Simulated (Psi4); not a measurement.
# NSF3 (thiazyl trifluoride): revPBE/def2-SVPD

Aim: the vertical singlet–triplet gap of NSF3 (thiazyl trifluoride) at revPBE/def2-SVPD, from 2 runs. 

The calculation is run with Psi4 1.11.

18 further runs of the same task are left out: 18 that didn't finish. Runs told in other sessions of the task aren't counted.

## (1) Starting point

NSF3 has 5 atoms, charge 0, and is taken as a singlet. SMILES: `N#S(F)(F)F`. The coordinates come from a PBE0-D4/def2-TZVP relaxation.

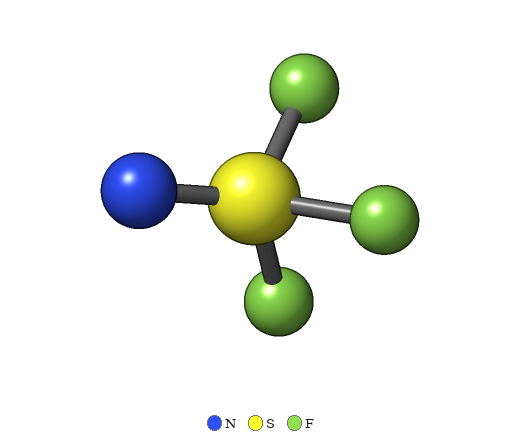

Viewed from a chosen angle; nitrogen blue, sulfur yellow, fluorine green.

## (2) A single-point energy at revPBE/def2-SVPD

Input file job.py:

```python
import psi4

psi4.set_memory(2200000000)
psi4.set_num_threads(1)
psi4.set_output_file('run.log', False)

mol = psi4.geometry("""
N     -0.349630    -0.004150     1.591380
S     -0.047340    -0.000560     0.215490
F      1.023370    -0.939300    -0.408980
F     -1.108620    -0.317610    -0.875740
F      0.482210     1.261610    -0.522150
symmetry c1
""")

options = {'basis': 'def2-SVPD', 'puream': True, 'e_convergence': 1e-09, 'd_convergence': 1e-08, 'scf_type': 'pk', 'dft_radial_points': 99, 'dft_spherical_points': 590}
psi4.set_options(options)

energy_value = psi4.energy('revpbe', molecule=mol)
print(f'total energy {energy_value:.8f} hartree = {energy_value * 27.211386:.5f} eV')
```

Launch:

```bash
$ python job.py
```

run.log:

```text
[...]
  Running in c1 symmetry.
[...]
  Nuclear repulsion =  284.226728899419811
[...]
  Multiplicity = 1
[...]
  Nalpha       = 25
  Nbeta        = 25
[...]
    Number of basis functions: 116
[...]
   @RKS iter   1:  -751.35646027967903    8.63791e-01   8.47930e-03 ADIIS/DIIS
[...]
   @RKS iter  13:  -751.76983259811141   -1.47793e-12   9.40570e-10 DIIS
[...]
    Orbital Energies [Eh]
    ---------------------
    Doubly Occupied:
       1A    -88.360565     2A    -24.375501     3A    -24.375405
       4A    -24.375404     5A    -14.039438     6A     -7.957004
       7A     -5.977326     8A     -5.977326     9A     -5.976292
      10A     -1.264529    11A     -1.173100    12A     -1.173099
      13A     -0.900329    14A     -0.682436    15A     -0.590015
      16A     -0.590015    17A     -0.499877    18A     -0.480899
      19A     -0.480898    20A     -0.436323    21A     -0.436323
      22A     -0.419169    23A     -0.358567    24A     -0.304805
      25A     -0.304804
[...]
  @RKS Final Energy:  -751.76983259811141
   => Energetics <=
    Nuclear Repulsion Energy =            284.2267288994198111
    One-Electron Energy =               -1603.3190449190767595
    Two-Electron Energy =                 631.1060778305300119
    DFT Exchange-Correlation Energy =     -63.7835944089845768
    Empirical Dispersion Energy =           0.0000000000000000
    VV10 Nonlocal Energy =                  0.0000000000000000
    Total Energy =                       -751.7698325981114067
[...]
 Multipole Moments:
 ------------------------------------------------------------------------------------
     Multipole            Electronic (a.u.)      Nuclear  (a.u.)        Total (a.u.)
 ------------------------------------------------------------------------------------
 L = 1.  Multiply by 2.5417464519 to convert [e a0] to [Debye]
 Dipole X            :          0.5019885           -0.3438495            0.1581391
 Dipole Y            :          0.0059572           -0.0040747            0.0018825
 Dipole Z            :         -2.2848597            1.5651108           -0.7197489
 Magnitude           :                                                    0.7369192
[...]
```

The script printed:

```text
total energy -751.76983260 hartree = -20456.69910 eV
```

Run time: 17 s. Hardware: 1 thread of Intel Xeon 6975P-C (Granite Rapids), shared host; peak memory 0.72 GiB.

## (3) The triplet: energy and forces at U-revPBE/def2-SVPD

Input file job.json:

```json
{
  "schema_name": "qcschema_input",
  "schema_version": 1,
  "molecule": {
    "schema_name": "qcschema_molecule",
    "schema_version": 2,
    "symbols": ["N", "S", "F", "F", "F"],
    "geometry": [-0.66070494, -0.00784236, 3.00727236, -0.08945963, -0.00105825, 0.40721708, 1.93388902, -1.77501975, -0.77286019, -2.09498818, -0.60019591, -1.65490876, 0.91124483, 2.38409738, -0.9867205],
    "molecular_charge": 0,
    "molecular_multiplicity": 3,
    "fix_symmetry": "c1"
  },
  "driver": "gradient",
  "model": {
    "method": "revpbe",
    "basis": "def2-SVPD"
  },
  "keywords": {
    "reference": "uks",
    "puream": true,
    "e_convergence": 1e-09,
    "d_convergence": 1e-08,
    "scf_type": "pk",
    "dft_radial_points": 99,
    "dft_spherical_points": 590,
    "maxiter": 100
  }
}
```

Launch:

```bash
$ psi4 --qcschema job.json -n 1 --memory 2200MB
```

stdout:

```text
[...]
  Running in c1 symmetry.
[...]
  Nuclear repulsion =  284.226728961951039
[...]
  Multiplicity = 3
[...]
  Nalpha       = 26
  Nbeta        = 24
[...]
    Number of basis functions: 116
[...]
   @UKS iter   1:  -751.32157254057665    8.98679e-01   6.48614e-03 ADIIS/DIIS
[...]
   @UKS iter  35:  -751.55840592486868    1.93268e-11   5.00539e-09 DIIS
[...]
   @S^2 Observed:                2.002230528E+00
[...]
    Orbital Energies [Eh]
    ---------------------
    Alpha Occupied:
       1A    -88.335682     2A    -24.364098     3A    -24.364011
       4A    -24.345442     5A    -14.093587     6A     -7.940706
       7A     -5.962661     8A     -5.960761     9A     -5.959209
      10A     -1.254447    11A     -1.168239    12A     -1.156931
      13A     -0.965997    14A     -0.683189    15A     -0.596250
      16A     -0.583588    17A     -0.503155    18A     -0.474011
      19A     -0.472170    20A     -0.439882    21A     -0.426015
      22A     -0.411755    23A     -0.408982    24A     -0.383766
      25A     -0.346976    26A     -0.107614
    Alpha Virtual:
[...]
  @UKS Final Energy:  -751.55840592486868
   => Energetics <=
    Nuclear Repulsion Energy =            284.2267289619510393
    One-Electron Energy =               -1603.2730370645501807
    Two-Electron Energy =                 631.3144402824034387
    DFT Exchange-Correlation Energy =     -63.8265381046730056
    Empirical Dispersion Energy =           0.0000000000000000
    VV10 Nonlocal Energy =                  0.0000000000000000
    Total Energy =                       -751.5584059248686799
  UHF NO Occupations:
  HONO-2 :   24  A 1.9995411
  HONO-1 :   25  A 1.0000000
[...]
 Multipole Moments:
 ------------------------------------------------------------------------------------
     Multipole            Electronic (a.u.)      Nuclear  (a.u.)        Total (a.u.)
 ------------------------------------------------------------------------------------
 L = 1.  Multiply by 2.5417464519 to convert [e a0] to [Debye]
 Dipole X            :          0.3420444           -0.3438495           -0.0018051
 Dipole Y            :         -0.0441738           -0.0040747           -0.0482484
 Dipole Z            :         -1.6203758            1.5651108           -0.0552650
 Magnitude           :                                                    0.0733852
[...]
  -Total Gradient:
     Atom            X                  Y                   Z
    ------   -----------------  -----------------  -----------------
       1        0.053863617465     0.007324494663    -0.236332425965
       2       -0.012519463835    -0.004438185579     0.051282172637
       3       -0.100877102014     0.086520464075     0.039686811313
       4        0.106429044444     0.026050532612     0.085076206330
       5       -0.046864339847    -0.115467229133     0.060354163677
[...]
```

The result, in JSON:

```text
{
 "driver": "gradient",
 "model": {
  "method": "revpbe",
  "basis": "def2-SVPD"
 },
 "success": true,
 "return_result": [0.053863617464878014, 0.007324494663302322, -0.23633242596504517, -0.012519463835127455, -0.004438185579054805, 0.05128217263744145, -0.1008771020143623, 0.08652046407469624, 0.039686811312655126, 0.10642904444363674, 0.026050532611855613, 0.08507620632993128, -0.046864339847245105, -0.11546722913281914, 0.060354163676909045],
 "properties": {
  "calcinfo_nbasis": 116,
  "calcinfo_nmo": 116,
  "calcinfo_nalpha": 26,
  "calcinfo_nbeta": 24,
  "calcinfo_natom": 5,
  "nuclear_repulsion_energy": 284.22672896195104,
  "return_energy": -751.5584059248687,
  "return_gradient": [0.053863617464878014, 0.007324494663302322, -0.23633242596504517, -0.012519463835127455, -0.004438185579054805, 0.05128217263744145, -0.1008771020143623, 0.08652046407469624, 0.039686811312655126, 0.10642904444363674, 0.026050532611855613, 0.08507620632993128, -0.046864339847245105, -0.11546722913281914, 0.060354163676909045],
  "scf_one_electron_energy": -1603.2730370645502,
  "scf_two_electron_energy": 631.3144402824034,
  "scf_xc_energy": -63.826538104673006,
  "scf_dipole_moment": [-0.0018050929387500858, -0.048248417216375294, -0.055265008635600354],
  "scf_total_energy": -751.5584059248687,
  "scf_total_gradient": [0.053863617464878014, 0.007324494663302322, -0.23633242596504517, -0.012519463835127455, -0.004438185579054805, 0.05128217263744145, -0.1008771020143623, 0.08652046407469624, 0.039686811312655126, 0.10642904444363674, 0.026050532611855613, 0.08507620632993128, -0.046864339847245105, -0.11546722913281914, 0.060354163676909045],
  "scf_iterations": 35
 }
}
```

Wall time 56 s (1 thread of Intel Xeon 6975P-C (Granite Rapids), shared host); peak memory 0.73 GiB.

## (4) Outcome

Level: revPBE/def2-SVPD.

| quantity | value |
| --- | --- |
| singlet: total energy | -751.76983 Eh |
| singlet: dipole moment | 1.87 D |
| singlet: HOMO energy | -8.29 eV |
| singlet: LUMO energy | -2.51 eV |
| singlet: HOMO–LUMO gap | 5.79 eV |
| triplet: total energy | -751.55841 Eh |
| triplet: dipole moment | 0.19 D |
| triplet: HOMO energy (highest over α and β) | -2.93 eV |
| triplet: ⟨S²⟩ | 2.002 |
| triplet: largest force on an atom | 12.470 eV/Å |
| vertical energy of the triplet above the singlet | 5.753 eV |

What this shows: At this shape the triplet lies 5.75 eV (555 kJ/mol) above the singlet.
